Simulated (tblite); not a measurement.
## Geometry relaxation, with input and output: C3H11F3O2Si3 (part 1 of 2)

The run: geometry relaxation of C3H11F3O2Si3. Method and program: GFN2-xTB geometry optimisation, gas phase (tblite 0.8.0).

The run did not end well.

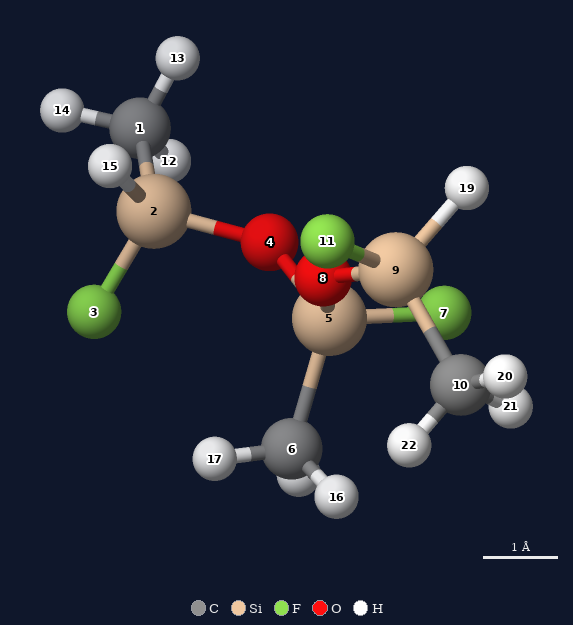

Fig. 1: The input geometry (ball-and-stick view, seen at a tilt; atoms are numbered from 1 in the order of the input). Bond lengths as drawn: C–H 1.09 to 1.10 Å, C–Si 1.83 to 1.85 Å, F–Si 1.60 to 1.62 Å, H–Si 1.48 to 1.49 Å and O–Si 1.65 to 1.66 Å.

### Input file
```
{"job": {"xc": "GFN2-xTB", "basis": "xTB", "kind": "relax"}, "charge": 0, "multiplicity": 1}
C     -4.228000     0.996800    -0.467700
Si    -2.701400     0.481000     0.393700
F     -3.002500    -0.877300     1.213800
O     -1.439700     0.166400    -0.626400
Si     0.098300    -0.433700    -0.518400
C      0.192300    -2.121900     0.226400
F      0.645100    -0.563000    -2.034100
O      1.079900     0.665200     0.243800
Si     2.622800     1.231700     0.108200
C      3.898400    -0.085900    -0.030600
F      2.929800     2.078000     1.432700
H     -4.575900     0.230300    -1.170800
H     -4.083400     1.925800    -1.020000
H     -5.046200     1.176700     0.240100
H     -2.288000     1.522000     1.380700
H      1.220100    -2.501300     0.218100
H     -0.129500    -2.105000     1.276100
H     -0.436500    -2.836400    -0.312800
H      2.697600     2.158100    -1.046400
H      4.912300     0.349000    -0.066500
H      3.759700    -0.673600    -0.938200
H      3.864300    -0.763700     0.821700
```

The first line tells a small driver script what to run in tblite; the rest is the geometry in Å.

Hardware: 1 CPU thread, shared host.

Launched with:
```bash
OMP_NUM_THREADS=1 python <driver script> task.json out
```

### The program's output
```
step      E/eV     max force
  0   -1087.05531    2.002
  1   -1087.19855    0.519
  2   -1087.22309    0.375
  3   -1087.25038    0.365
  4   -1087.27358    0.459
  5   -1087.30139    0.353
  6   -1087.31923    0.291
  7   -1087.33069    0.204
  8   -1087.33768    0.212
  9   -1087.34252    0.128
 10   -1087.34621    0.133
 11   -1087.35026    0.145
 12   -1087.35487    0.162
 13   -1087.35915    0.137
 14   -1087.36230    0.146
 15   -1087.36485    0.148
 16   -1087.36793    0.153
 17   -1087.37178    0.186
 18   -1087.37525    0.145
 19   -1087.37774    0.110
 20   -1087.37998    0.120
 21   -1087.38251    0.122
 22   -1087.38516    0.115
 23   -1087.38731    0.079
 24   -1087.38865    0.076
 25   -1087.38957    0.070
 26   -1087.39060    0.072
 27   -1087.39194    0.070
 28   -1087.39349    0.077
 29   -1087.39494    0.078
 30   -1087.39601    0.082
 31   -1087.39682    0.082
 32   -1087.39765    0.081
 33   -1087.39862    0.075
 34   -1087.39955    0.059
 35   -1087.40017    0.047
 36   -1087.40054    0.049
 37   -1087.40089    0.051
 38   -1087.40129    0.049
 39   -1087.40166    0.038
 40   -1087.40166    0.038
 41   -1087.40179    0.029
 42   -1087.40196    0.027
 43   -1087.40207    0.027
 44   -1087.40233    0.032
 45   -1087.40251    0.031
 46   -1087.40269    0.033
 47   -1087.40286    0.030
 48   -1087.40311    0.041
 49   -1087.40339    0.038
 50   -1087.40365    0.034
 51   -1087.40383    0.029
 52   -1087.40401    0.032
 53   -1087.40422    0.043
 54   -1087.40448    0.047
 55   -1087.40474    0.037
 56   -1087.40497    0.033
 57   -1087.40516    0.032
 58   -1087.40535    0.034
 59   -1087.40554    0.030
 60   -1087.40573    0.032
 61   -1087.40588    0.026
 62   -1087.40600    0.027
 63   -1087.40610    0.022
 64   -1087.40623    0.024
 65   -1087.40639    0.033
 66   -1087.40659    0.036
 67   -1087.40677    0.036
 68   -1087.40691    0.026
 69   -1087.40703    0.027
 70   -1087.40716    0.023
 71   -1087.40728    0.024
 72   -1087.40737    0.018
 73   -1087.40744    0.017
 74   -1087.40752    0.019
 75   -1087.40762    0.023
 76   -1087.40773    0.024
 77   -1087.40784    0.025
 78   -1087.40793    0.031
 79   -1087.40801    0.025
 80   -1087.40809    0.021
 81   -1087.40819    0.020
 82   -1087.40831    0.030
 83   -1087.40844    0.037
 84   -1087.40856    0.029
 85   -1087.40866    0.021
 86   -1087.40877    0.025
 87   -1087.40890    0.032
 88   -1087.40905    0.039
 89   -1087.40916    0.028
 90   -1087.40923    0.021
 91   -1087.40931    0.023
 92   -1087.40940    0.023
 93   -1087.40951    0.027
 94   -1087.40959    0.018
 95   -1087.40964    0.020
 96   -1087.40970    0.020
 97   -1087.40978    0.021
 98   -1087.40987    0.021
 99   -1087.40993    0.016
100   -1087.40999    0.017
101   -1087.41005    0.019
102   -1087.41014    0.021
103   -1087.41022    0.018
104   -1087.41027    0.011
105   -1087.41029    0.012
106   -1087.41032    0.013
107   -1087.41036    0.014
108   -1087.41040    0.014
109   -1087.41043    0.010
110   -1087.41044    0.010
111   -1087.41046    0.010
112   -1087.41049    0.013
113   -1087.41053    0.016
114   -1087.41057    0.019
115   -1087.41061    0.020
116   -1087.41068    0.020
117   -1087.41079    0.023
118   -1087.41095    0.028
119   -1087.41113    0.026
120   -1087.41130    0.029
121   -1087.41147    0.042
122   -1087.41165    0.051
123   -1087.41194    0.039
124   -1087.41252    0.028
125   -1087.41269    0.032
126   -1087.41288    0.036
127   -1087.41309    0.038
128   -1087.41335    0.037
129   -1087.41348    0.064
130   -1087.41372    0.045
131   -1087.41394    0.040
132   -1087.41452    0.048
133   -1087.41484    0.055
134   -1087.41520    0.047
135   -1087.41543    0.058
136   -1087.41546    0.058
137   -1087.41581    0.032
138   -1087.41599    0.030
139   -1087.41627    0.034
140   -1087.41643    0.030
141   -1087.41657    0.024
142   -1087.41670    0.020
143   -1087.41686    0.019
144   -1087.41700    0.034
145   -1087.41713    0.027
146   -1087.41724    0.035
147   -1087.41737    0.024
148   -1087.41747    0.021
149   -1087.41754    0.022
150   -1087.41766    0.026
151   -1087.41782    0.026
152   -1087.41803    0.025
153   -1087.41820    0.029
154   -1087.41829    0.038
155   -1087.41845    0.039
156   -1087.41863    0.033
157   -1087.41904    0.023
158   -1087.41932    0.035
159   -1087.41963    0.045
160   -1087.42000    0.055
161   -1087.42074    0.060
162   -1087.42097    0.116
163   -1087.42084    0.109
164   -1087.42185    0.035
165   -1087.42213    0.036
166   -1087.42269    0.044
167   -1087.42313    0.050
168   -1087.42375    0.038
169   -1087.42394    0.037
170   -1087.42420    0.034
171   -1087.42438    0.036
172   -1087.42471    0.042
173   -1087.42506    0.049
174   -1087.42533    0.037
175   -1087.42551    0.031
176   -1087.42563    0.020
177   -1087.42573    0.019
178   -1087.42585    0.018
179   -1087.42594    0.014
180   -1087.42599    0.016
181   -1087.42603    0.017
182   -1087.42608    0.015
183   -1087.42614    0.018
184   -1087.42620    0.018
185   -1087.42625    0.019
186   -1087.42630    0.017
187   -1087.42635    0.015
188   -1087.42639    0.013
189   -1087.42643    0.013
190   -1087.42650    0.014
191   -1087.42657    0.016
192   -1087.42665    0.020
193   -1087.42673    0.023
194   -1087.42683    0.026
195   -1087.42696    0.032
196   -1087.42713    0.033
197   -1087.42729    0.028
198   -1087.42742    0.027
199   -1087.42755    0.032
200   -1087.42770    0.024
201   -1087.42794    0.024
202   -1087.42808    0.020
203   -1087.42821    0.026
204   -1087.42836    0.027
205   -1087.42856    0.034
206   -1087.42879    0.037
207   -1087.42903    0.039
208   -1087.42926    0.033
209   -1087.42953    0.058
210   -1087.42985    0.056
211   -1087.43053    0.042
212   -1087.43112    0.056
213   -1087.43186    0.055
214   -1087.43246    0.082
215   -1087.43285    0.104
216   -1087.43352    0.045
217   -1087.43390    0.034
218   -1087.43452    0.058
219   -1087.43482    0.055
220   -1087.43542    0.054
221   -1087.43584    0.060
222   -1087.43624    0.047
223   -1087.43657    0.051
224   -1087.43687    0.038
225   -1087.43716    0.064
226   -1087.43739    0.036
227   -1087.43762    0.029
228   -1087.43782    0.032
229   -1087.43810    0.040
230   -1087.43835    0.038
231   -1087.43862    0.046
232   -1087.43888    0.037
233   -1087.43906    0.085
234   -1087.43935    0.044
235   -1087.43964    0.038
236   -1087.43993    0.036
237   -1087.44026    0.049
238   -1087.44060    0.053
239   -1087.44092    0.040
240   -1087.44106    0.054
241   -1087.44134    0.041
242   -1087.44163    0.040
243   -1087.44204    0.032
244   -1087.44241    0.036
245   -1087.44285    0.037
246   -1087.44344    0.040
247   -1087.44424    0.057
248   -1087.43986    0.343
249   -1087.44525    0.086
250   -1087.44577    0.055
251   -1087.44693    0.063
252   -1087.44737    0.051
253   -1087.44805    0.046
254   -1087.44842    0.055
255   -1087.44953    0.073
256   -1087.45046    0.076
257   -1087.45139    0.067
258   -1087.45208    0.060
259   -1087.45253    0.068
260   -1087.45307    0.049
261   -1087.45353    0.041
262   -1087.45400    0.062
263   -1087.45459    0.057
264   -1087.45532    0.056
265   -1087.45589    0.044
266   -1087.45659    0.049
267   -1087.45721    0.054
268   -1087.45776    0.052
269   -1087.45832    0.039
270   -1087.45871    0.038
271   -1087.45898    0.032
272   -1087.45919    0.029
273   -1087.45932    0.025
274   -1087.45944    0.022
275   -1087.45956    0.023
276   -1087.45965    0.020
277   -1087.45971    0.017
278   -1087.45977    0.023
279   -1087.45983    0.018
280   -1087.45989    0.023
281   -1087.45996    0.024
282   -1087.46004    0.027
283   -1087.46017    0.040
284   -1087.46034    0.040
285   -1087.46050    0.031
286   -1087.46065    0.031
287   -1087.46079    0.027
288   -1087.46097    0.034
289   -1087.46122    0.040
290   -1087.46152    0.040
291   -1087.46185    0.042
292   -1087.46220    0.047
293   -1087.46260    0.059
294   -1087.46299    0.048
295   -1087.46335    0.038
296   -1087.46374    0.041
297   -1087.46418    0.049
298   -1087.46454    0.074
299   -1087.46444    0.073
300   -1087.46502    0.034
301   -1087.46520    0.039
302   -1087.46547    0.035
303   -1087.46567    0.030
304   -1087.46590    0.028
305   -1087.46607    0.026
306   -1087.46622    0.030
307   -1087.46636    0.032
308   -1087.46650    0.032
309   -1087.46670    0.023
310   -1087.46680    0.025
311   -1087.46694    0.026
312   -1087.46699    0.021
313   -1087.46705    0.010
314   -1087.46708    0.011
315   -1087.46710    0.009
316   -1087.46712    0.009
317   -1087.46714    0.008
318   -1087.46715    0.006
319   -1087.46717    0.007
320   -1087.46719    0.009
321   -1087.46721    0.009
322   -1087.46724    0.010
323   -1087.46727    0.011
324   -1087.46730    0.014
325   -1087.46734    0.018
326   -1087.46739    0.018
327   -1087.46745    0.016
328   -1087.46751    0.017
329   -1087.46756    0.014
330   -1087.46761    0.015
331   -1087.46766    0.014
332   -1087.46773    0.017
333   -1087.46779    0.016
334   -1087.46784    0.015
335   -1087.46788    0.014
336   -1087.46791    0.010
337   -1087.46793    0.008
338   -1087.46795    0.008
339   -1087.46797    0.009
340   -1087.46799    0.009
341   -1087.46801    0.010
342   -1087.46804    0.012
343   -1087.46808    0.012
344   -1087.46811    0.011
345   -1087.46815    0.011
346   -1087.46817    0.011
347   -1087.46820    0.013
348   -1087.46824    0.012
349   -1087.46828    0.018
350   -1087.46832    0.018
351   -1087.46836    0.011
352   -1087.46839    0.010
353   -1087.46842    0.012
354   -1087.46845    0.013
355   -1087.46847    0.012
356   -1087.46850    0.009
357   -1087.46853    0.013
358   -1087.46857    0.019
359   -1087.46862    0.018
360   -1087.46866    0.016
361   -1087.46869    0.013
362   -1087.46871    0.013
363   -1087.46875    0.017
364   -1087.46880    0.024
365   -1087.46884    0.020
366   -1087.46886    0.011
367   -1087.46888    0.011
368   -1087.46890    0.010
369   -1087.46892    0.011
370   -1087.46893    0.006
371   -1087.46893    0.005
372   -1087.46893    0.005
373   -1087.46894    0.008
374   -1087.46894    0.008
375   -1087.46895    0.005
376   -1087.46895    0.004
377   -1087.46895    0.005
378   -1087.46896    0.005
379   -1087.46896    0.006
380   -1087.46896    0.004
381   -1087.46897    0.004
382   -1087.46897    0.005
383   -1087.46897    0.007
384   -1087.46898    0.006
385   -1087.46899    0.008
386   -1087.46900    0.009
387   -1087.46901    0.007
388   -1087.46902    0.005
389   -1087.46903    0.007
390   -1087.46904    0.008
391   -1087.46905    0.011
392   -1087.46907    0.011
393   -1087.46908    0.009
394   -1087.46909    0.007
395   -1087.46910    0.009
396   -1087.46912    0.012
397   -1087.46914    0.014
398   -1087.46916    0.012
399   -1087.46918    0.010
400   -1087.46920    0.012
401   -1087.46922    0.013
402   -1087.46924    0.013
403   -1087.46928    0.009
404   -1087.46930    0.012
405   -1087.46932    0.014
406   -1087.46934    0.015
407   -1087.46938    0.010
408   -1087.46940    0.011
409   -1087.46944    0.018
410   -1087.46948    0.028
411   -1087.46954    0.035
412   -1087.46960    0.032
413   -1087.46962    0.032
414   -1087.46970    0.019
415   -1087.46975    0.012
416   -1087.46981    0.010
417   -1087.46989    0.014
418   -1087.46993    0.016
419   -1087.46998    0.020
420   -1087.47005    0.025
421   -1087.47013    0.026
422   -1087.47019    0.031
423   -1087.47025    0.025
424   -1087.47029    0.015
425   -1087.47033    0.015
426   -1087.47036    0.016
427   -1087.47040    0.013
428   -1087.47043    0.009
429   -1087.47044    0.008
430   -1087.47045    0.010
431   -1087.47047    0.010
432   -1087.47049    0.009
433   -1087.47050    0.008
434   -1087.47052    0.009
435   -1087.47053    0.008
436   -1087.47055    0.010
437   -1087.47056    0.007
438   -1087.47057    0.007
439   -1087.47058    0.007
440   -1087.47059    0.008
441   -1087.47061    0.011
442   -1087.47063    0.011
443   -1087.47065    0.009
444   -1087.47067    0.009
445   -1087.47068    0.011
446   -1087.47070    0.011
447   -1087.47071    0.009
448   -1087.47076    0.011
449   -1087.47078    0.011
450   -1087.47081    0.011
451   -1087.47084    0.009
452   -1087.47086    0.010
453   -1087.47088    0.008
454   -1087.47089    0.011
455   -1087.47091    0.008
456   -1087.47094    0.010
457   -1087.47096    0.013
458   -1087.47098    0.014
459   -1087.47101    0.011
460   -1087.47103    0.015
461   -1087.47105    0.009
462   -1087.47107    0.008
463   -1087.47108    0.007
464   -1087.47109    0.006
465   -1087.47110    0.008
466   -1087.47112    0.009
467   -1087.47113    0.008
468   -1087.47115    0.009
469   -1087.47116    0.009
470   -1087.47117    0.010
471   -1087.47119    0.009
472   -1087.47120    0.009
473   -1087.47121    0.005
474   -1087.47122    0.007
475   -1087.47123    0.010
476   -1087.47125    0.013
477   -1087.47128    0.016
478   -1087.47130    0.018
479   -1087.47134    0.011
480   -1087.47136    0.010
481   -1087.47140    0.016
482   -1087.47142    0.017
483   -1087.47146    0.012
484   -1087.47149    0.014
485   -1087.47151    0.012
486   -1087.47153    0.011
487   -1087.47156    0.010
488   -1087.47159    0.010
489   -1087.47163    0.009
490   -1087.47167    0.012
491   -1087.47169    0.018
492   -1087.47172    0.013
493   -1087.47178    0.015
494   -1087.47185    0.015
495   -1087.47192    0.014
496   -1087.47199    0.017
497   -1087.47209    0.018
498   -1087.47218    0.032
499   -1087.47213    0.036
500   -1087.47231    0.022
501   -1087.47236    0.016
502   -1087.47243    0.014
503   -1087.47250    0.014
504   -1087.47257    0.015
505   -1087.47264    0.015
506   -1087.47266    0.023
507   -1087.47272    0.019
508   -1087.47276    0.011
509   -1087.47283    0.012
510   -1087.47287    0.015
511   -1087.47291    0.014
512   -1087.47296    0.012
513   -1087.47301    0.014
514   -1087.47305    0.015
515   -1087.47309    0.025
516   -1087.47313    0.015
517   -1087.47318    0.013
518   -1087.47322    0.012
519   -1087.47326    0.012
520   -1087.47331    0.013
521   -1087.47337    0.016
522   -1087.47342    0.016
523   -1087.47345    0.015
524   -1087.47350    0.013
525   -1087.47355    0.013
526   -1087.47359    0.010
527   -1087.47362    0.012
528   -1087.47366    0.012
529   -1087.47370    0.017
530   -1087.47376    0.017
531   -1087.47381    0.022
532   -1087.47386    0.024
533   -1087.47390    0.027
534   -1087.47395    0.017
535   -1087.47401    0.014
536   -1087.47405    0.014
537   -1087.47409    0.016
538   -1087.47414    0.017
539   -1087.47421    0.021
540   -1087.47428    0.019
```

### Trajectory as extended XYZ (Å, eV, eV/Å), 12 frames, from step=0 to step=540
```
22
Properties=species:S:1:pos:R:3:forces:R:3 step=0 energy=-1087.05531
C    -4.2280    0.9968   -0.4677   -1.3310   0.2440  -0.8780
Si   -2.7014    0.4810    0.3937    1.8200   0.2320   0.8000
F    -3.0025   -0.8773    1.2138    0.1390   0.0620  -0.0700
O    -1.4397    0.1664   -0.6264    0.4480  -0.2490   0.6130
Si    0.0983   -0.4337   -0.5184   -0.2050   1.5300  -0.0160
C     0.1923   -2.1219    0.2264    0.1200  -0.7840   0.6850
F     0.6451   -0.5630   -2.0341   -0.2350   0.2320   0.1610
O     1.0799    0.6652    0.2438   -0.0560  -0.5050  -0.5860
Si    2.6228    1.2317    0.1082   -1.1550   0.8610  -0.7250
C     3.8984   -0.0859   -0.0306    1.0520  -0.7090  -0.0730
F     2.9298    2.0780    1.4327   -0.2350   0.0380   0.1400
H    -4.5759    0.2303   -1.1708    0.0180   0.2660   0.0850
H    -4.0834    1.9258   -1.0200   -0.0600  -0.1760  -0.0180
H    -5.0462    1.1767    0.2401    0.2960  -0.1080  -0.1610
H    -2.2880    1.5220    1.3807   -0.0460  -0.5850  -0.3140
H     1.2201   -2.5013    0.2181   -0.2830   0.0490  -0.0420
H    -0.1295   -2.1050    1.2761    0.0290  -0.1080  -0.3610
H    -0.4365   -2.8364   -0.3128    0.1590   0.1850   0.1850
H     2.6976    2.1581   -1.0464   -0.1530  -0.1750   0.4790
H     4.9123    0.3490   -0.0665   -0.4800  -0.2580   0.0200
H     3.7597   -0.6736   -0.9382    0.0710   0.0120   0.1480
H     3.8643   -0.7637    0.8217    0.0860  -0.0550  -0.0720
```

Run time: the GFN2-xTB geometry optimisation behind this (22 atoms in its input) lasted 6.4 s of wall time on one thread of Arm Neoverse V1. The machine was shared, so the time is rough.
